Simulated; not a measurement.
## Electronic structure of GaH5N2O···H2 in real space

```yaml
atoms:
  - { symbol: Ga, position_ang: [0.0214, 0.6856, -0.4202] }
  - { symbol: H, position_ang: [-0.0737, -0.1392, 2.2267] }
  - { symbol: N, position_ang: [1.6194, -0.1788, -0.7207] }
  - { symbol: H, position_ang: [1.6853, -0.7405, -1.5745] }
  - { symbol: H, position_ang: [2.4838, 0.3584, -0.6102] }
  - { symbol: N, position_ang: [-1.5643, 0.1034, -1.1297] }
  - { symbol: H, position_ang: [-1.6873, -0.8923, -1.3279] }
  - { symbol: H, position_ang: [-2.4256, 0.4880, -0.7323] }
  - { symbol: O, position_ang: [-0.0919, 2.1950, 0.5561] }
  - { symbol: H, position_ang: [0.7785, 2.5489, 0.8116] }
  - { symbol: H, position_ang: [-0.1123, 0.5622, 2.0523] }
```

Not at a stationary point (largest force 2.0 eV/Å).

Theory: RKS PBE/def2-SVP.

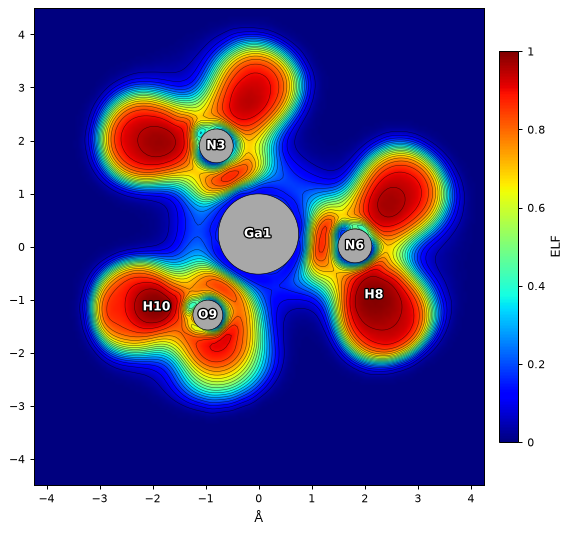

Figure 1. ELF on the plane of atoms N3, Ga1 and O9. Grey discs cover the atomic cores.

Question: What do the fields say about this system?

Answer: The section cuts through Ga, N, H and O sites. Ga1···H8 (2.47 Å): the ELF climbs to about 1 towards the hydrogen. Ga–O (1.80 Å): the ELF peaks at about 0.85 in the valence shell of O, 0.6 Å from its nucleus, and is about 0.25 at the midpoint. Ga–N (1.83 Å): the ELF peaks at about 0.85 in the valence shell of N, 0.6 Å from its nucleus, and is about 0.35 at the midpoint. O–H (0.97 Å): the ELF climbs to about 1 towards the hydrogen; an ordinary covalent bond to hydrogen. N–H (1.02 Å): the ELF climbs to about 1 towards the hydrogen (an ordinary covalent bond to hydrogen). The ELF also peaks beside O9, away from the bonds: lone-pair regions.

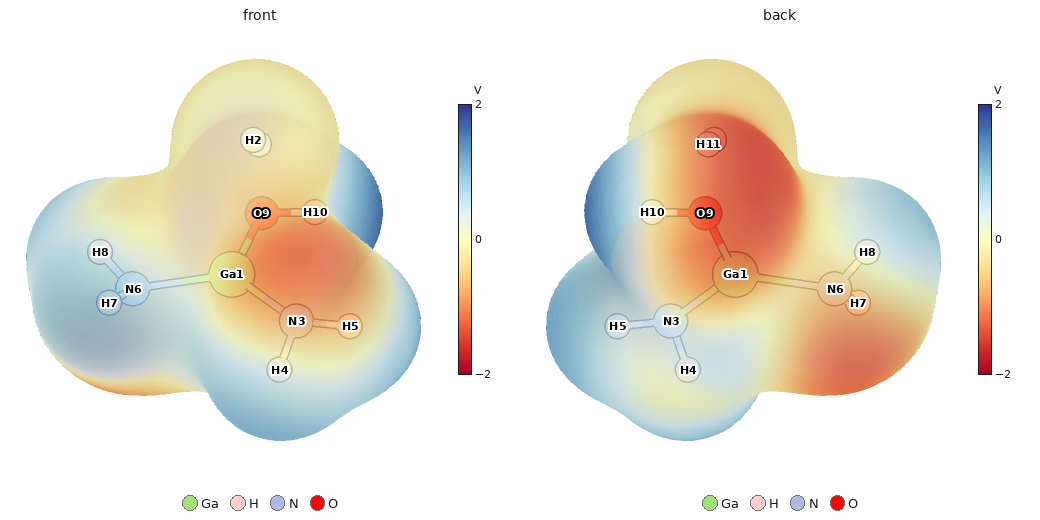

Figure 2. The molecular electrostatic potential painted on the density surface at 0.001 e/bohr³, seen from the front and from behind; the colour scale runs from red (negative) to blue (positive).

Question: Which sites attract a positive test charge, and which a negative one?

Answer: A positive charge is drawn to the negative regions and a negative charge to the positive ones. The most negative region (about −1.6 V, or −37 kcal/mol for a unit charge) lies over O9, the most positive (about +1.6 V, or +37 kcal/mol for a unit charge) over H10. O9 is a likely acceptor of a hydrogen bond.

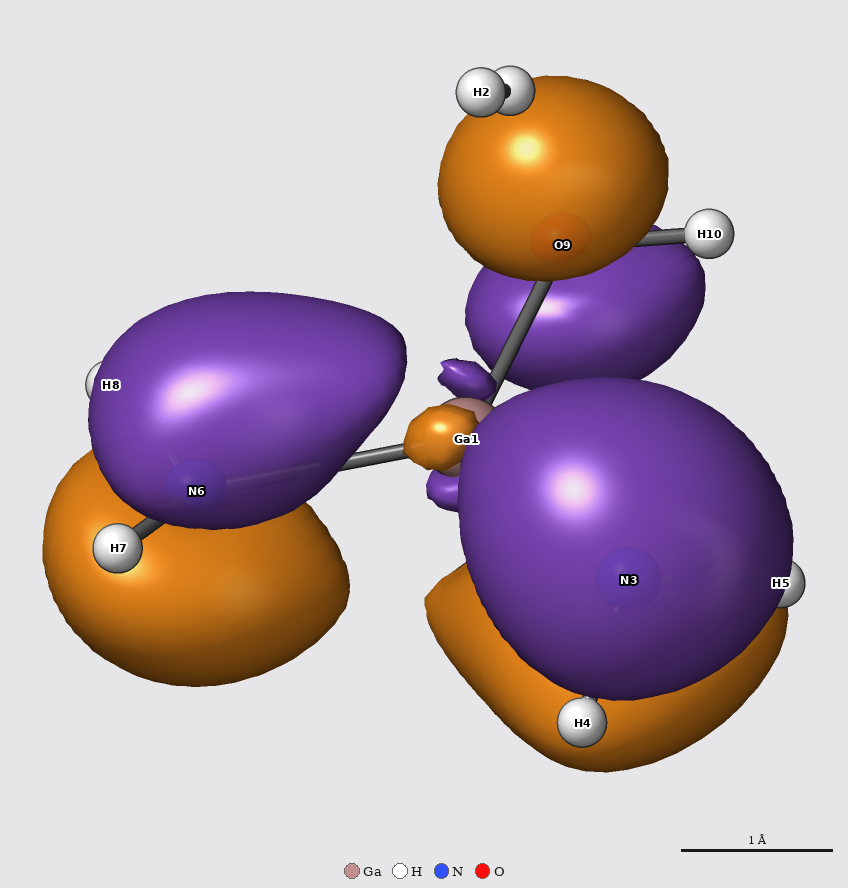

Figure 3. The HOMO−1 at ±0.1 Å⁻³ᐟ² (orange and purple are the two phases), seen at a tilt.

Question: Where does this orbital lie, and at what energy?

Answer: Its weight (Hirshfeld) is mainly on N3 (about 40 %), N6 (about 20 %), O9 (about 15 %) and Ga1 (about 15 %); largely a combination of lone pairs on N3, N6 and O9. Its energy is −5.77 eV.

Timing: the PBE/def2-SVP relaxation behind this (11 atoms in its input) needed 15 s on 4 threads of Arm Neoverse V1, with a peak memory of 0.16 GiB. Command: `dft run input.yaml --threads 4 --pin off --max-ram 5120MiB --backend cpu --events-out ev --progress --plain --runs-dir out`. The host was shared, and the program was a development build.
